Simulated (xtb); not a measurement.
# One shape, several levels: SiN2H3Cl2 (SMILES [NH][Si](N)(Cl)Cl)

Wanted: a comparison of 3 runs (GFN-FF, GFN2-xTB, GFN0-xTB) of SiN2H3Cl2. 

The calculation is run with xtb 6.7.1.

6 further runs of the same task are left out: 5 that didn't finish, 1 set aside as unsound or not needed.

### 1 The molecule

The species is SiN2H3Cl2 (8 atoms), meant as a doublet with charge 0. As SMILES, `[NH][Si](N)(Cl)Cl`. The shape was relaxed beforehand at GFN2-xTB. This is one conformer, not always the lowest.

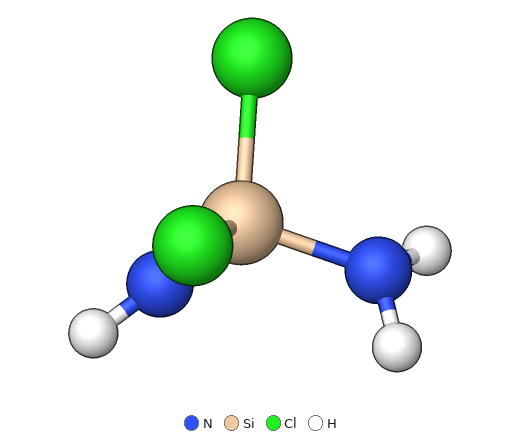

Viewed from a chosen angle; nitrogen blue, silicon light orange, chlorine green, hydrogen white.

### 2 Energy and gradient at GFN-FF (run 1)

start.xyz reads:

```xyz
8

N     -0.347090     1.273232     1.012088
Si    -0.086812     0.332146    -0.352909
N      0.143814    -1.345911     0.030299
Cl    -1.773997     0.372641    -1.460446
Cl     1.537569     0.824254    -1.468838
H      0.240052     2.014297     1.354561
H     -0.632885    -1.876372     0.389175
H      1.011449    -1.651389     0.440369
```

Command:

```
$ xtb start.xyz --gfnff --grad -u 1 > run.log 2> xtb.err
```

Log:

```text
* xtb version 6.7.1
[...]
         ::                     SUMMARY                     ::
         :::::::::::::::::::::::::::::::::::::::::::::::::::::
         :: total energy              -0.881881940039 Eh    ::
         :: gradient norm              0.058448560302 Eh/a0 ::
         ::.................................................::
         :: bond energy               -0.884213709921 Eh    ::
         :: angle energy               0.018086424643 Eh    ::
         :: torsion energy             0.000972578634 Eh    ::
         :: repulsion energy           0.056691618766 Eh    ::
         :: electrostat energy        -0.068547607154 Eh    ::
         :: dispersion energy         -0.004835387011 Eh    ::
         :: HB energy                 -0.000000034878 Eh    ::
         :: XB energy                  0.000000000000 Eh    ::
         :: bonded atm energy         -0.000035823117 Eh    ::
         :: external energy            0.000000000000 Eh    ::
         :: add. restraining           0.000000000000 Eh    ::
         :: total charge              -0.000000000000 e     ::
[...]
molecular dipole:
                 x           y           z       tot (Debye)
 q only:        0.345      -0.388       0.586       1.989
           -------------------------------------------------
          | TOTAL ENERGY               -0.881881940039 Eh   |
          | GRADIENT NORM               0.058448560302 Eh/α |
           -------------------------------------------------
########################################################################
[WARNING] Runtime exception occurred
-1- gfnff_setup: Could not read topology file.
########################################################################
[...]
```

Standard error:

```text
normal termination of xtb
```

Run time: 0.013 s. Hardware: 1 thread of Arm Neoverse V1, shared host.

### 3 Energy and gradient at GFN2-xTB (run 2)

.CHRG reads:

```
0
```

.UHF reads:

```
1
```

struc.xyz reads:

```xyz
8

N     -0.347090     1.273232     1.012088
Si    -0.086812     0.332146    -0.352909
N      0.143814    -1.345911     0.030299
Cl    -1.773997     0.372641    -1.460446
Cl     1.537569     0.824254    -1.468838
H      0.240052     2.014297     1.354561
H     -0.632885    -1.876372     0.389175
H      1.011449    -1.651389     0.440369
```

Command:

```
$ xtb --grad --gfn2 --json --parallel 1 -- struc.xyz > out.txt
```

Log:

```text
* xtb version 6.7.1
[...]
          :  # basis functions                  41          :
[...]
          :  # electrons                        31          :
[...]
          :  Hamiltonian                  GFN2-xTB          :
[...]
          :  net charge                          0          :
          :  unpaired electrons                  1          :
[...]
   *** convergence criteria satisfied after 22 iterations ***
[...]
         ::                     SUMMARY                     ::
         :::::::::::::::::::::::::::::::::::::::::::::::::::::
         :: total energy             -18.227689486155 Eh    ::
         :: gradient norm              0.000674861068 Eh/a0 ::
         :: HOMO-LUMO gap              7.221369381843 eV    ::
         ::.................................................::
         :: SCC energy               -18.335742122657 Eh    ::
         :: -> isotropic ES            0.042147440898 Eh    ::
         :: -> anisotropic ES          0.000452157382 Eh    ::
         :: -> anisotropic XC          0.003309838968 Eh    ::
         :: -> dispersion             -0.006618319806 Eh    ::
         :: repulsion energy           0.108052636502 Eh    ::
         :: add. restraining           0.000000000000 Eh    ::
         :: total charge               0.000000000000 e     ::
         :::::::::::::::::::::::::::::::::::::::::::::::::::::
[...]
        16        1.2423           -0.4131699             -11.2429 (HOMO)
        17                         -0.1477895              -4.0216 (LUMO)
[...]
     #   Z          covCN         q      C6AA      α(0)
     1   7          1.682    -0.333    29.304     7.997
     2  14          3.250     0.557   127.624    23.351
     3   7          2.541    -0.347    28.966     7.993
     4  17          0.807    -0.196   105.221    15.692
     5  17          0.806    -0.226   106.170    15.762
     6   1          0.861     0.188     1.172     1.696
     7   1          0.861     0.180     1.216     1.727
     8   1          0.861     0.177     1.229     1.737
[...]
molecular dipole:
                 x           y           z       tot (Debye)
 q only:        0.245      -0.535       0.900
   full:        0.495      -0.664       0.771       2.876
molecular quadrupole (traceless):
[...]
          | TOTAL ENERGY              -18.227689486155 Eh   |
          | GRADIENT NORM               0.000674861068 Eh/α |
          | HOMO-LUMO GAP               7.221369381843 eV   |
           -------------------------------------------------
[...]
```

Standard error:

```text
normal termination of xtb
```

It took 0.03 s on 1 thread of Arm Neoverse V1, shared host.

### 4 Energy and gradient at GFN0-xTB (run 3)

input.inp reads:

```
$chrg 0
$spin 1
$end
```

start.xyz reads:

```xyz
8
start
N     -0.34709     1.27323     1.01209
Si    -0.08681     0.33215    -0.35291
N      0.14381    -1.34591     0.03030
Cl    -1.77400     0.37264    -1.46045
Cl     1.53757     0.82425    -1.46884
H      0.24005     2.01430     1.35456
H     -0.63288    -1.87637     0.38918
H      1.01145    -1.65139     0.44037
```

Command:

```
$ xtb start.xyz -I input.inp --grad --gfn 0 --parallel 1 > xtb.out
```

Log:

```text
* xtb version 6.7.1
[...]
          :  # basis functions                  44          :
[...]
          :  # electrons                        31          :
[...]
 Zeroth order Hamiltonian       ...        0 min,  0.000 sec ( 14.727%)
[...]
         ::                     SUMMARY                     ::
         :::::::::::::::::::::::::::::::::::::::::::::::::::::
         :: total energy             -17.885569195442 Eh    ::
         :: gradient norm              0.022402326466 Eh/a0 ::
         :: HOMO-LUMO gap              6.248077609199 eV    ::
         ::.................................................::
         :: H0 energy                -17.777373080173 Eh    ::
         :: repulsion energy           0.125866403938 Eh    ::
         :: electrostat energy        -0.231327569014 Eh    ::
         :: -> Gsolv                   0.000000000000 Eh    ::
         ::    -> Gsasa                0.000000000000 Eh    ::
         ::    -> Gshift               0.000000000000 Eh    ::
         :: dispersion energy         -0.002734950194 Eh    ::
         :: short-range corr.          0.000000000000 Eh    ::
         :: add. restraining           0.000000000000 Eh    ::
         :: total charge              -0.000000000000 e     ::
         :::::::::::::::::::::::::::::::::::::::::::::::::::::
[...]
        16        1.0046           -0.4358292             -11.8595 (HOMO)
        17                         -0.2062166              -5.6114 (LUMO)
[...]
     #   Z          covCN         q      C6AA      α(0)
     1   7          1.682    -0.922    50.923    10.579
     2  14          3.250     0.956   146.400    24.203
     3   7          2.541    -1.190    61.593    11.748
     4  17          0.807    -0.136   101.339    15.387
     5  17          0.806    -0.173   102.492    15.475
     6   1          0.861     0.491     0.344     0.918
     7   1          0.861     0.492     0.343     0.917
     8   1          0.861     0.481     0.356     0.935
[...]
          | TOTAL ENERGY              -17.885569195442 Eh   |
          | GRADIENT NORM               0.022402326466 Eh/α |
          | HOMO-LUMO GAP               6.248077609199 eV   |
           -------------------------------------------------
[...]
```

Standard error:

```text
normal termination of xtb
```

Run time: 0.022 s. Hardware: 1 thread of Arm Neoverse V1, shared host.

### 5 Overview of the runs

```
run     level  energy (Eh)  dipole moment (D)  dispersion energy (kJ/mol)  largest force (eV/Å)  wall time
  1    GFN-FF    -0.881882               1.99                      -12.70                 2.075    0.013 s
  2  GFN2-xTB   -18.227689               2.88                      -17.38                 0.020     0.03 s
  3  GFN0-xTB   -17.885569               3.27                       -7.18                 0.867    0.022 s
```

### 6 Results

```
                             quantity         value
                  run 3: total energy  -17.88557 Eh
                 run 3: dipole moment        3.27 D
   run 3: HOMO energy (partly filled)     -11.86 eV
                   run 3: LUMO energy      -5.61 eV
             run 3: dispersion energy  -7.18 kJ/mol
      run 3: largest force on an atom    0.867 eV/Å
run 3: mean polarisability (D4 model)    80.2 bohr³
```

**Reading.** The dipole moment (its size) runs from 1.99 D (GFN-FF) to 3.27 D (GFN0-xTB). Force-field and semi-empirical energies have zeros of their own, so their totals don't compare. All runs together took 0.065 s, the longest 0.03 s.
